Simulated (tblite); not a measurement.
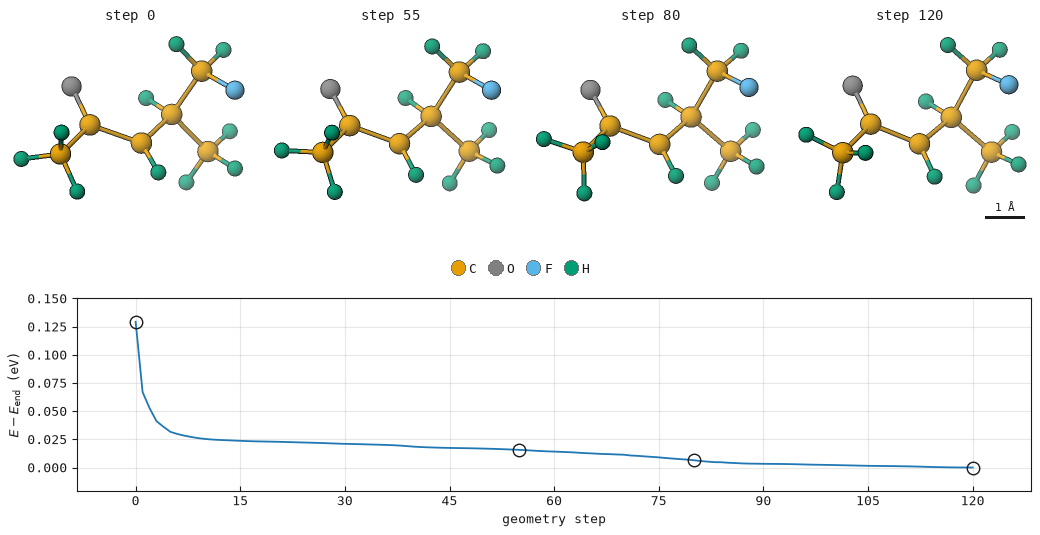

Frames of a relaxation of C$_{6}$H$_{10}$FO (multiplicity 2), marked on the history of the run. A ball-and-stick model, seen at a tilt.

Theory: GFN2-xTB geometry optimisation, gas phase (tblite 0.8.0). 

Q: Describe the path.

A: Over 120 geometry steps the energy falls by 0.129 eV. The atom that moves furthest after the best rigid fit is an H atom (0.84 Å). Largest moves by element: H 0.84 Å, F 0.22 Å, C 0.14 Å, O 0.05 Å. Some distances before and after: C–C 1.473 → 1.427 Å, C–C 1.506 → 1.478 Å, C–C 1.528 → 1.546 Å, C–C 1.539 → 1.525 Å. Among the angles between lasting bonds that change: C–C–H 108.5° → 104.5°, C–C–H 107.6° → 111.2°, C–C–C 109.5° → 112.7°. Groups turn about C–C by about 45°. From step 0 to 55: an H atom moves most (0.29 Å), energy −0.114 eV. From step 55 to 80: H atoms move most (0.37 Å), energy −0.009 eV. From step 80 to 120: an H atom moves most (0.29 Å), energy −0.006 eV.

```json
{"step": "0", "E − E(0), eV": "0.0000"}
{"step": "1", "E − E(0), eV": "-0.0624"}
{"step": "2", "E − E(0), eV": "-0.0767"}
{"step": "3", "E − E(0), eV": "-0.0882"}
{"step": "4", "E − E(0), eV": "-0.0933"}
{"step": "5", "E − E(0), eV": "-0.0977"}
{"step": "6", "E − E(0), eV": "-0.0996"}
{"step": "7", "E − E(0), eV": "-0.1011"}
{"step": "8", "E − E(0), eV": "-0.1023"}
{"step": "9", "E − E(0), eV": "-0.1033"}
{"step": "10", "E − E(0), eV": "-0.1040"}
{"step": "16", "E − E(0), eV": "-0.1059"}
{"step": "22", "E − E(0), eV": "-0.1068"}
{"step": "27", "E − E(0), eV": "-0.1077"}
{"step": "33", "E − E(0), eV": "-0.1088"}
{"step": "39", "E − E(0), eV": "-0.1104"}
{"step": "45", "E − E(0), eV": "-0.1120"}
{"step": "51", "E − E(0), eV": "-0.1127"}
{"step": "56", "E − E(0), eV": "-0.1140"}
{"step": "62", "E − E(0), eV": "-0.1157"}
{"step": "68", "E − E(0), eV": "-0.1175"}
{"step": "74", "E − E(0), eV": "-0.1199"}
{"step": "79", "E − E(0), eV": "-0.1223"}
{"step": "85", "E − E(0), eV": "-0.1251"}
{"step": "91", "E − E(0), eV": "-0.1261"}
{"step": "97", "E − E(0), eV": "-0.1268"}
{"step": "103", "E − E(0), eV": "-0.1276"}
{"step": "108", "E − E(0), eV": "-0.1281"}
{"step": "114", "E − E(0), eV": "-0.1288"}
{"step": "120", "E − E(0), eV": "-0.1293"}
```

Cost: the GFN2-xTB geometry optimisation behind this (18 atoms in its input) needed 0.56 s (wall time) on one thread of Arm Neoverse V2, with a peak memory of 0.18 GiB. The host was shared with other jobs, which can slow a run.
